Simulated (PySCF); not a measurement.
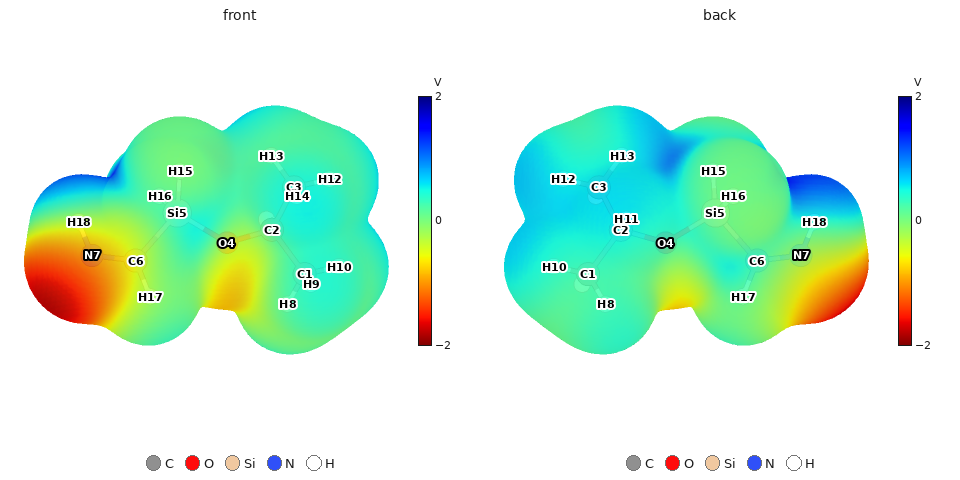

C4H11NOSi. The electrostatic potential painted on the density surface at 0.001 e/bohr³, seen from the front and from behind; red is negative and blue positive.

Geometry: GFN2-xTB.

The calculation used PySCF, PBE0/pcSseg-1, SCF density, gas phase, non-relativistic.

```yaml
atoms:
  - { symbol: C, position_ang: [-2.0469, 1.2047, -0.4341] }
  - { symbol: C, position_ang: [-1.1947, -0.0605, -0.4444] }
  - { symbol: C, position_ang: [-1.7151, -1.0920, 0.5497] }
  - { symbol: O, position_ang: [0.1253, 0.3100, -0.1397] }
  - { symbol: Si, position_ang: [1.4851, -0.5512, -0.1028] }
  - { symbol: C, position_ang: [2.7663, 0.8003, 0.2564] }
  - { symbol: N, position_ang: [4.0051, 0.6481, 0.4142] }
  - { symbol: H, position_ang: [-1.6310, 1.9356, -1.1226] }
  - { symbol: H, position_ang: [-2.0541, 1.6347, 0.5645] }
  - { symbol: H, position_ang: [-3.0662, 0.9759, -0.7322] }
  - { symbol: H, position_ang: [-1.2035, -0.4998, -1.4530] }
  - { symbol: H, position_ang: [-2.7549, -1.3250, 0.3378] }
  - { symbol: H, position_ang: [-1.1277, -2.0043, 0.4847] }
  - { symbol: H, position_ang: [-1.6364, -0.6977, 1.5599] }
  - { symbol: H, position_ang: [1.5173, -1.5706, 0.9540] }
  - { symbol: H, position_ang: [1.7695, -1.2163, -1.3810] }
  - { symbol: H, position_ang: [2.4260, 1.8319, 0.3406] }
  - { symbol: H, position_ang: [4.3273, -0.3174, 0.3363] }
```

> Describe the electrostatic potential map.

The most negative region (about −1.8 V) lies over N7, the most positive (about +1.3 V) over Si5 and H18. N7 is a likely acceptor of a hydrogen bond.

Timing: the PBE0/pcSseg-1 NMR shielding run behind this (18 atoms in its input) needed 35 s of wall time on one thread of Arm Neoverse V2, with a peak memory of 0.81 GiB. The host was shared, so the time is rough.
